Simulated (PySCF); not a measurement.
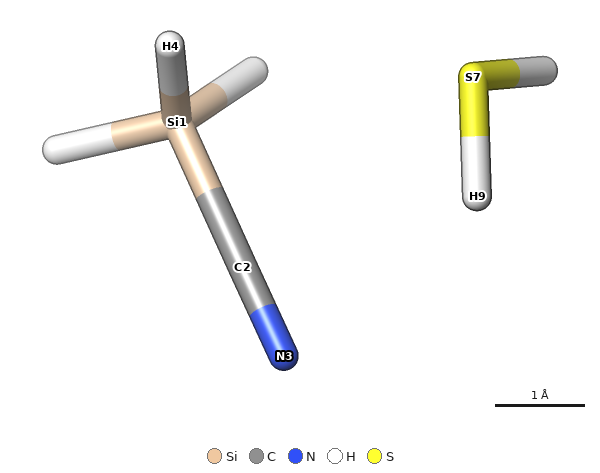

Figure 1. The structure as given in the input (stick view, seen at a tilt; atoms are numbered from 1 in the order of the input). Bond lengths as drawn: C–N 1.16 Å, C–Si 1.86 Å, H–S 1.35 Å and H–Si 1.48 to 1.49 Å.

**CH₅NSSi: excited-state calculation**

- system: CH₅NSSi, SMILES N#C[SiH3].S
- method: TDDFT CAM-B3LYP/def2-SVPD, vertical, gas phase, core orbitals frozen in the response (PySCF 2.14.0)

The geometry comes from this level: PBE0-D3(BJ)/def2-SVPD.

The program's output
```
coarse grid: 8496 points
cycle   1  E = -783.0766147721  dE = -9.199e-02  |g| = 4.032e-01  |ddm| = 3.075e+00
cycle   2  E = -783.0196317060  dE =  5.698e-02  |g| = 6.928e-01  |ddm| = 1.157e+00
cycle   3  E = -783.1260187044  dE = -1.064e-01  |g| = 6.212e-02  |ddm| = 6.527e-01
cycle   4  E = -783.1270764396  dE = -1.058e-03  |g| = 2.268e-02  |ddm| = 1.188e-01
cycle   5  E = -783.1272173064  dE = -1.409e-04  |g| = 2.867e-03  |ddm| = 4.163e-02
cycle   6  E = -783.1272201292  dE = -2.823e-06  |g| = 6.167e-04  |ddm| = 7.009e-03
final grid: 72736 points
cycle   7  E = -783.2142940525  dE = -5.606e-06  |g| = 5.624e-04  |ddm| = 2.404e-02
cycle   8  E = -783.2142941449  dE = -9.239e-08  |g| = 3.297e-04  |ddm| = 2.827e-03
cycle   9  E = -783.2142941632  dE = -1.831e-08  |g| = 2.182e-04  |ddm| = 5.720e-04
cycle  10  E = -783.2142941725  dE = -9.261e-09  |g| = 9.587e-05  |ddm| = 2.195e-04
cycle  11  E = -783.2142941744  dE = -1.915e-09  |g| = 7.045e-06  |ddm| = 1.406e-04
cycle  12  E = -783.2142941744  dE = -1.967e-11  |g| = 2.047e-06  |ddm| = 1.767e-05
converged SCF energy = -783.2142941744

Static polarisability (au): isotropic 67.227, principal 57.230 69.106 75.343

Singlet excitations
state   eV       nm        f      main configurations
  1   6.1059    203.1   0.01210   H->L+5 0.45, H->L+2 0.27, H->L+3 0.12
  2   6.3608    194.9   0.04141   H->L 0.57, H->L+2 0.21, H->L+4 0.18
  3   6.9464    178.5   0.00014   H->L+1 0.39, H-1->L+1 0.32
  4   7.1224    174.1   0.11786   H->L+2 0.36, H->L 0.28, H->L+5 0.10
  5   7.2179    171.8   0.00008   H->L+1 0.42, H-2->L 0.21, H-2->L+2 0.18
  6   7.4375    166.7   0.04212   H-2->L+1 0.33, H-1->L 0.18, H-1->L+2 0.13

Triplet excitations (Tamm-Dancoff, eV): 5.6265 5.8050

== part 1 alone, relaxed ==
coarse grid: 5632 points
cycle   1  E = -383.8370996180  dE =  2.227e-02  |g| = 3.788e-01  |ddm| = 2.663e+00
cycle   2  E = -383.7681078004  dE =  6.899e-02  |g| = 7.061e-01  |ddm| = 1.038e+00
cycle   3  E = -383.8793698107  dE = -1.113e-01  |g| = 3.264e-02  |ddm| = 6.212e-01
cycle   4  E = -383.8797303019  dE = -3.605e-04  |g| = 1.549e-02  |ddm| = 1.047e-01
cycle   5  E = -383.8797921299  dE = -6.183e-05  |g| = 2.138e-03  |ddm| = 2.557e-02
cycle   6  E = -383.8797937128  dE = -1.583e-06  |g| = 4.545e-04  |ddm| = 5.186e-03
final grid: 50248 points
cycle   7  E = -383.9319560784  dE = -4.663e-06  |g| = 7.388e-04  |ddm| = 2.090e-02
cycle   8  E = -383.9319561929  dE = -1.144e-07  |g| = 4.476e-04  |ddm| = 3.146e-03
cycle   9  E = -383.9319562448  dE = -5.198e-08  |g| = 1.361e-04  |ddm| = 6.039e-04
cycle  10  E = -383.9319562466  dE = -1.735e-09  |g| = 9.766e-05  |ddm| = 2.406e-04
cycle  11  E = -383.9319562488  dE = -2.256e-09  |g| = 8.111e-06  |ddm| = 8.121e-05
cycle  12  E = -383.9319562488  dE = -1.660e-11  |g| = 1.715e-06  |ddm| = 1.791e-05
converged SCF energy = -383.9319562488

Static polarisability (au): isotropic 42.706, principal 36.943 36.943 54.232

Singlet excitations
state   eV       nm        f      main configurations
  1   7.0016    177.1   0.00000   H->L 0.40, H-1->L+1 0.40
  2   7.3309    169.1   0.00272   H-1->L+1 0.33, H->L 0.33, H->L+1 0.10
  3   7.3310    169.1   0.00271   H-1->L 0.33, H->L+1 0.33, H-1->L+1 0.10
  4   8.3164    149.1   0.00596   H-2->L 0.90
  5   8.3171    149.1   0.00596   H-2->L+1 0.90
  6   8.9152    139.1   0.00246   H-1->L+3 0.47, H-1->L+2 0.31

Triplet excitations (Tamm-Dancoff, eV): 5.7726 6.2994

== part 2 alone, relaxed ==
coarse grid: 2864 points
cycle   1  E = -399.2320816175  dE = -1.276e-01  |g| = 1.682e-01  |ddm| = 1.363e+00
cycle   2  E = -399.2396814019  dE = -7.600e-03  |g| = 1.179e-01  |ddm| = 3.605e-01
cycle   3  E = -399.2439951704  dE = -4.314e-03  |g| = 7.684e-03  |ddm| = 1.632e-01
cycle   4  E = -399.2440240584  dE = -2.889e-05  |g| = 2.748e-03  |ddm| = 1.351e-02
cycle   5  E = -399.2440270880  dE = -3.030e-06  |g| = 5.360e-04  |ddm| = 3.709e-03
final grid: 22496 points
cycle   6  E = -399.2789839360  dE = -9.164e-07  |g| = 2.770e-04  |ddm| = 5.902e-03
cycle   7  E = -399.2789839613  dE = -2.539e-08  |g| = 1.192e-04  |ddm| = 5.063e-04
cycle   8  E = -399.2789839661  dE = -4.750e-09  |g| = 2.730e-05  |ddm| = 1.680e-04
cycle   9  E = -399.2789839664  dE = -3.450e-10  |g| = 8.715e-06  |ddm| = 5.045e-05
converged SCF energy = -399.2789839664

Static polarisability (au): isotropic 24.570, principal 24.236 24.540 24.935

Singlet excitations
state   eV       nm        f      main configurations
  1   6.0789    204.0   0.00000   H->L+1 0.98
  2   6.1266    202.4   0.06180   H->L 0.98
  3   7.8516    157.9   0.00000   H->L+2 0.98
  4   8.1098    152.9   0.00234   H->L+3 0.98
  5   8.6312    143.6   0.01711   H->L+4 0.88, H-1->L 0.10
  6   9.0294    137.3   0.11964   H->L+5 0.77, H->L+6 0.21

Triplet excitations (Tamm-Dancoff, eV): 5.5804 5.6724
```

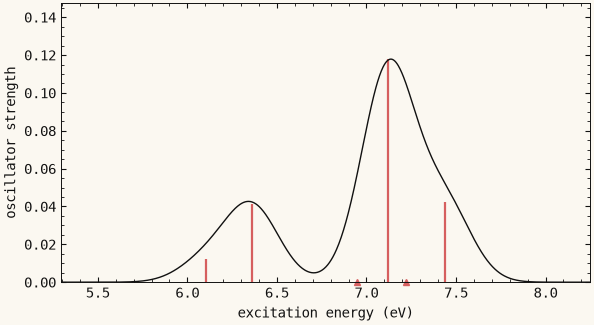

Figure 2. Computed excitations as sticks (degenerate states added up, dark ones marked on the axis), with a Gaussian envelope of 0.35 eV full width at half maximum, scaled to the tallest. Of the 6 states the lowest lies at 6.11 eV (f = 0.012); the strongest line is at 7.12 eV, or 174 nm (f = 0.118).

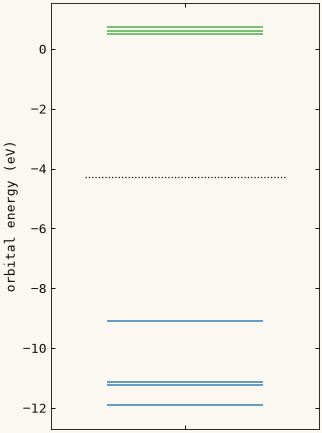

Figure 3. Orbital energies near the frontier; the dotted line parts filled from empty levels, and levels within 0.02 eV of each other stand side by side. Highest filled −9.09 eV, lowest empty 0.50 eV, 9.59 eV apart.

The run was set up as follows.

Input file
```
{"job": {"kind": "uv", "xc": "CAM-B3LYP", "basis": "def2-SVPD", "nstates": 6, "ntriplets": 2}, "charge": 0, "multiplicity": 1, "parts": [{"atoms": "0-5", "charge": 0, "multiplicity": 1}, {"atoms": "6-8", "charge": 0, "multiplicity": 1}]}
Si    -0.050390    -0.023678     0.399899
C      0.468871     0.718544    -1.228233
N      0.794005     1.188483    -2.236436
H      0.921759     0.413312     1.432209
H     -1.434719     0.426222     0.688511
H     -0.002170    -1.500171     0.215372
S     -0.043668     3.625875     0.621574
H     -1.336623     3.957549     0.419667
H      0.216111     3.566009    -0.702532
```

The first line tells a small driver script what to run in PySCF; the rest is the geometry in Å.

Launched with:
```bash
OMP_NUM_THREADS=1 python <driver script> task.json out
```

Summary

- outcome: converged
- total energy: −783.214294 hartree
- HOMO: −9.09 eV
- LUMO: 0.50 eV
- dipole moment: 3.02 D
- mean polarisability: 67.23 a.u.
- lowest singlet excitation: 6.11 eV
- hardware: 1 CPU thread, shared host
- wall time: 16 s
- peak memory: 0.61 GiB

Hardware used: one thread of Arm Neoverse V1. The machine was shared with other jobs.
